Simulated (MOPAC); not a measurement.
Geometry relaxation, with input and output: COS (charge +1)

COS, charge +1, multiplicity 2, computed with PM6-DH+, unrestricted, dispersion DH+ (MOPAC 23.2.5).

The geometry was optimised with PM6-DH+.

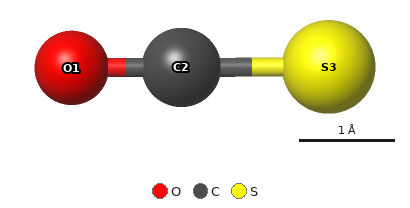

**Figure 1.** The structure as given in the input (ball-and-stick view, seen on its broad side; atoms are numbered from 1 in the order of the input). Bond lengths as drawn: C–O 1.16 Å and C–S 1.55 Å.

**Input (run.mop)**
```
charge=1 disp doublet cycles=300 uhf gnorm=0.05 pm6-dh+ aux(precision=9) threads=1
COS charge 1

O 0.914953 1 0.695998 1 0.578078 1
C 0.085271 1 0.071892 1 0.067087 1
S -1.029020 1 -0.766247 1 -0.619213 1
```

Machine: 1 thread of Arm Neoverse N1, 98 GiB of memory available, shared host.

Run as:
```bash
mopac run.mop
```

**What the program printed**
```
MOPAC v23.2.5
PM6-DH+ CALCULATION RESULTS

 *  PM6-DH+    - CORRECT DISPERSION AND HYDROGEN BOND TERMS USING PM6-DH+
 *  DOUBLET    - SPIN STATE DEFINED AS A DOUBLET
 *  UHF        - UNRESTRICTED HARTREE-FOCK CALCULATION
 *
 *
 *
 *                 CHARGE ON SYSTEM = +1
 *
 *
 *
 *  THREADS=1  - MULTI-THREADING NOT USED
 *  CYCLES=    - DO A MAXIMUM OF 300 STEPS
 *  GNORM      - EXIT WHEN GRADIENT NORM DROPS BELOW 0.050
 *  AUX        - OUTPUT AUXILIARY INFORMATION
 *  DISP       - PRINT DISPERSION AND HYDROGEN BOND ENERGIES
charge=1 disp doublet cycles=300 uhf gnorm=0.05 pm6-dh+ aux(precision=9) threads=1
 COS charge 1

   ATOM   CHEMICAL          X               Y               Z
  NUMBER   SYMBOL      (ANGSTROMS)     (ANGSTROMS)     (ANGSTROMS)

     1       O          0.91495300  *   0.69599800  *   0.57807800  *
     2       C          0.08527100  *   0.07189200  *   0.06708700  *
     3       S         -1.02902000  *  -0.76624700  *  -0.61921300  *

          CARTESIAN COORDINATES

    NO.       ATOM           X           Y           Z

     1         O          0.9150      0.6960      0.5781
     2         C          0.0853      0.0719      0.0671
     3         S         -1.0290     -0.7662     -0.6192

 "Third-Generation Hydrogen-Bonding Corrections for Semiempirical QM Methods and Force Fields"

           Empirical Formula: C O S  =     3 atoms

      MOLECULAR POINT GROUP   :   C*v

 DOUBLET STATE CALCULATION

          UHF CALCULATION, NO. OF ALPHA ELECTRONS =    8
                           NO. OF BETA  ELECTRONS =    7

          Geometry optimization using EF

          DIAGONAL MATRIX USED AS START HESSIAN
```

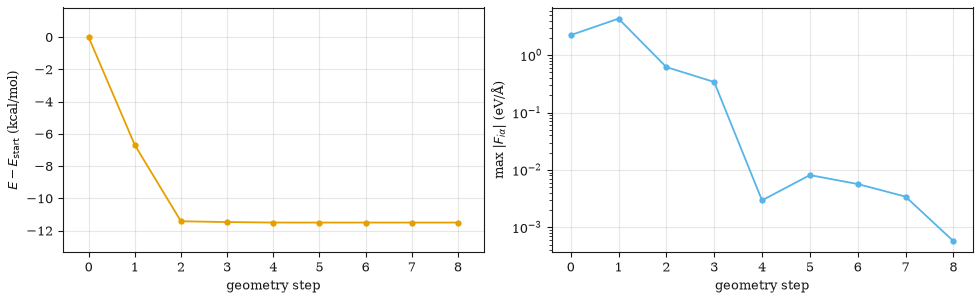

**Figure 2.** Progress of the relaxation, step by step (steps are counted from 0).

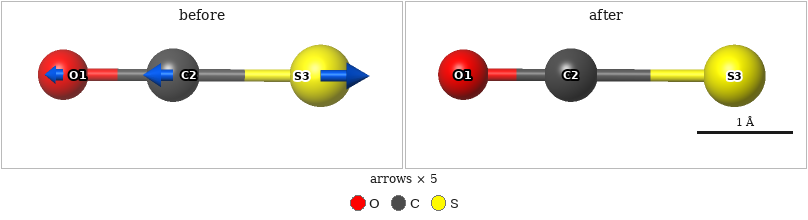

**Figure 3.** Before (left) and after (right) the relaxation, at one scale (ball-and-stick view, seen at a tilt). The blue arrows give the displacements, magnified 5 times. Over 8 geometry steps the energy falls by 11.5 kcal/mol. The largest force component goes from 2.2 to 0.00057 eV/Å. The atom that moves furthest after the best rigid fit is S3 (0.10 Å). Largest moves by element: S 0.10 Å, C 0.06 Å, O 0.04 Å. Among the contacts that change: C2–S3 1.554 → 1.722 Å, O1–C2 1.157 → 1.133 Å. (Atoms are counted from 1 in the order of the input.)

```
 CYCLE:     1 TIME:   0.008 TIME LEFT:  2.00D  GRAD.:    90.013 HEAT:  206.9175
 CYCLE:     2 TIME:   0.008 TIME LEFT:  2.00D  GRAD.:   173.510 HEAT:  200.2316
 CYCLE:     3 TIME:   0.000 TIME LEFT:  2.00D  GRAD.:    28.098 HEAT:  195.5029
 CYCLE:     4 TIME:   0.000 TIME LEFT:  2.00D  GRAD.:    13.616 HEAT:  195.4533
 CYCLE:     5 TIME:   0.000 TIME LEFT:  2.00D  GRAD.:     0.137 HEAT:  195.4233
 CYCLE:     6 TIME:   0.008 TIME LEFT:  2.00D  GRAD.:     0.352 HEAT:  195.4227
 CYCLE:     7 TIME:   0.000 TIME LEFT:  2.00D  GRAD.:     0.228 HEAT:  195.4227
 CYCLE:     8 TIME:   0.000 TIME LEFT:  2.00D  GRAD.:     0.148 HEAT:  195.4226
 CYCLE:     9 TIME:   0.000 TIME LEFT:  2.00D  GRAD.:     0.022 HEAT:  195.4226

     GRADIENT =  0.02164 IS LESS THAN CUTOFF =  0.05000

 -------------------------------------------------------------------------------
 charge=1 disp doublet cycles=300 uhf gnorm=0.05 pm6-dh+ aux(precision=9) threads=1
 COS charge 1

     GEOMETRY OPTIMISED USING EIGENVECTOR FOLLOWING (EF).
     SCF FIELD WAS ACHIEVED

                              PM6-DH+ CALCULATION

          FINAL HEAT OF FORMATION =        195.42264 KCAL/MOL =     817.64834 KJ/MOL

          TOTAL ENERGY            =     -13339.81739 KCAL/MOL = ELECTRONIC ENERGY + CORE-CORE REPULSION
          ENERGY OF ATOMS         =      13535.25961 KCAL/MOL
                              SUM =        195.44222 KCAL/MOL
          DISPERSION ENERGY       =         -0.01957 KCAL/MOL
                              SUM =        195.42264 KCAL/MOL = FINAL HEAT OF FORMATION

          TOTAL ENERGY            =       -578.46923 EV
          ELECTRONIC ENERGY       =      -1133.12064 EV
          CORE-CORE REPULSION     =        554.65140 EV
          COSMO AREA              =         84.41 SQUARE ANGSTROMS
          COSMO VOLUME            =         67.13 CUBIC ANGSTROMS

          GRADIENT NORM           =          0.02164          =       0.01249 PER ATOM
          IONIZATION POTENTIAL    =         15.718620 EV
          ALPHA SOMO LUMO (EV)    =        -15.719 -6.130
          BETA  SOMO LUMO (EV)    =        -17.504 -8.005
          NO. OF ALPHA ELECTRONS  =          8
          NO. OF BETA  ELECTRONS  =          7
          MOLECULAR WEIGHT        =         60.0704         POINT GROUP:  C*v

          MOLECULAR DIMENSIONS (Angstroms)

            Atom       Atom       Distance
            S     3    O     1     2.85422
            C     2    O     1     0.00003
            O     1    S     3     0.00000

          SCF CALCULATIONS        =         11

          WALL-CLOCK TIME         =      0.039 SECONDS
          COMPUTATION TIME        =      0.039 SECONDS

   ATOM   CHEMICAL          X               Y               Z
  NUMBER   SYMBOL      (ANGSTROMS)     (ANGSTROMS)     (ANGSTROMS)

     1       O          0.95454178  *   0.72578059  *   0.60245909  *
     2       C          0.14240310  *   0.11491376  *   0.10225633  *
     3       S         -1.09195615  *  -0.81361909  *  -0.65796300  *

                             CARTESIAN COORDINATES

   1    O        0.954541781     0.725780588     0.602459089
   2    C        0.142403099     0.114913761     0.102256332
   3    S       -1.091956150    -0.813619093    -0.657963002

           Empirical Formula: C O S  =     3 atoms

      MOLECULAR POINT GROUP   :   C*v

          ALPHA EIGENVALUES
 -42.14852 -36.19831 -26.78443 -22.87419 -22.78911 -19.83498 -15.96333 -15.71862
  -6.12955  -6.08443  -6.01217  -2.28702   9.75984  10.09503  10.14602  11.27924
  12.74852

           BETA EIGENVALUES
 -41.56267 -30.93356 -24.46718 -22.40107 -22.29414 -18.00601 -17.50411  -8.00511
  -7.63771  -5.55524  -5.44003  -5.40866  -1.99841   8.42327   8.89640   9.02791
  10.64175

              NET ATOMIC CHARGES AND DIPOLE CONTRIBUTIONS

  ATOM NO.   TYPE          CHARGE      No. of ELECS.   s-Pop       p-Pop       d-Pop
    1          O           0.039913        5.9601     1.83268     4.12740
    2          C           0.466716        3.5333     1.30081     2.23248
    3          S           0.493371        5.5066     1.97712     2.60943     0.92008
 DIPOLE           X         Y         Z       TOTAL
 POINT-CHG.    -0.644    -0.484    -0.397     0.898
 HYBRID         0.130     0.097     0.080     0.181
 SUM           -0.514    -0.387    -0.317     0.717

          ATOMIC ORBITAL ELECTRON POPULATIONS

     Atom    s        px        py        pz      x^2-y^2     xz        z^2       yz        xy
    1  O   1.83268   1.36120   1.37458   1.39162
    2  C   1.30081   0.78731   0.73366   0.71150
    3  S   1.97712   0.83155   0.87107   0.90681   0.45358   0.02011   0.19999   0.23675   0.00965

                    (SZ)    =    0.500000
                    (S**2)  =    1.665524

          ATOMIC ORBITAL SPIN POPULATIONS

    Atom   Total    s     px     py     pz   x^2-y^2  xz     z^2    yz     xy
         Atomic
    1  O  0.1960  0.005  0.039  0.074  0.078
    2  C -0.0808 -0.016 -0.017 -0.024 -0.024
    3  S  0.8848  0.009  0.423  0.645  0.717 -0.452 -0.017 -0.199 -0.235 -0.006

 *                    *
 * JOB ENDED NORMALLY *
 *                    *

 TOTAL JOB TIME:             0.04 SECONDS

 == MOPAC DONE ==
```

**Trajectory as extended XYZ (Å, eV, eV/Å), 9 frames, from step=0 to step=8**
```
3
Properties=species:S:1:pos:R:3:forces:R:3 step=0 energy=8.97279
O     0.9150    0.6960    0.5781   -0.7159  -0.5390  -0.4415
C     0.0853    0.0719    0.0671    2.2372   1.6831   1.3782
S    -1.0290   -0.7662   -0.6192   -1.5213  -1.1441  -0.9367
3
Properties=species:S:1:pos:R:3:forces:R:3 step=1 energy=8.68286
O     0.9073    0.6898    0.5736    4.3439   3.2617   2.6765
C     0.1256    0.1032    0.0915   -2.8149  -2.1124  -1.7348
S    -1.0483   -0.7810   -0.6310   -1.5290  -1.1493  -0.9417
3
Properties=species:S:1:pos:R:3:forces:R:3 step=2 energy=8.47781
O     0.9516    0.7232    0.6008    0.6138   0.4623   0.3769
C     0.1446    0.1173    0.1034   -0.6214  -0.4694  -0.3812
S    -1.0912   -0.8132   -0.6575    0.0076   0.0071   0.0043
3
Properties=species:S:1:pos:R:3:forces:R:3 step=3 energy=8.47566
O     0.9530    0.7245    0.6016   -0.2185  -0.1636  -0.1358
C     0.1385    0.1123    0.0997    0.3413   0.2554   0.2114
S    -1.0885   -0.8111   -0.6558   -0.1228  -0.0918  -0.0757
3
Properties=species:S:1:pos:R:3:forces:R:3 step=4 energy=8.47435
O     0.9545    0.7255    0.6025   -0.0011  -0.0003  -0.0017
C     0.1422    0.1151    0.1020   -0.0019  -0.0027   0.0000
S    -1.0918   -0.8136   -0.6578    0.0029   0.0029   0.0017
3
Properties=species:S:1:pos:R:3:forces:R:3 step=5 energy=8.47433
O     0.9544    0.7255    0.6024    0.0007   0.0005  -0.0004
C     0.1421    0.1150    0.1020    0.0074   0.0050   0.0055
S    -1.0917   -0.8135   -0.6578   -0.0081  -0.0056  -0.0050
3
Properties=species:S:1:pos:R:3:forces:R:3 step=6 energy=8.47433
O     0.9544    0.7256    0.6024    0.0016   0.0013   0.0000
C     0.1422    0.1150    0.1020    0.0041   0.0025   0.0034
S    -1.0918   -0.8135   -0.6578   -0.0057  -0.0038  -0.0035
3
Properties=species:S:1:pos:R:3:forces:R:3 step=7 energy=8.47433
O     0.9546    0.7258    0.6025   -0.0034  -0.0025  -0.0030
C     0.1424    0.1149    0.1023    0.0019   0.0014   0.0019
S    -1.0920   -0.8137   -0.6580    0.0015   0.0011   0.0011
3
Properties=species:S:1:pos:R:3:forces:R:3 step=8 energy=8.47433
O     0.9545    0.7258    0.6025    0.0002  -0.0003  -0.0006
C     0.1424    0.1149    0.1023   -0.0001   0.0004   0.0005
S    -1.0920   -0.8136   -0.6580   -0.0001  -0.0001   0.0001
```

**Key numbers**

```csv
quantity,value
outcome,converged
total energy,−21.258352 hartree
dispersion energy,−0.000031 hartree
heat of formation,195.42 kcal/mol
basis functions,17
largest force,0.001 eV/Å
⟨S²⟩,1.666
peak memory,0.072 GiB
```

The record of the run, not the program, notes: spin contamination. ⟨S²⟩ is 1.67 against 0.75 for a pure state: the solution is spin-contaminated. MOPAC's energies along a path are heats of formation.
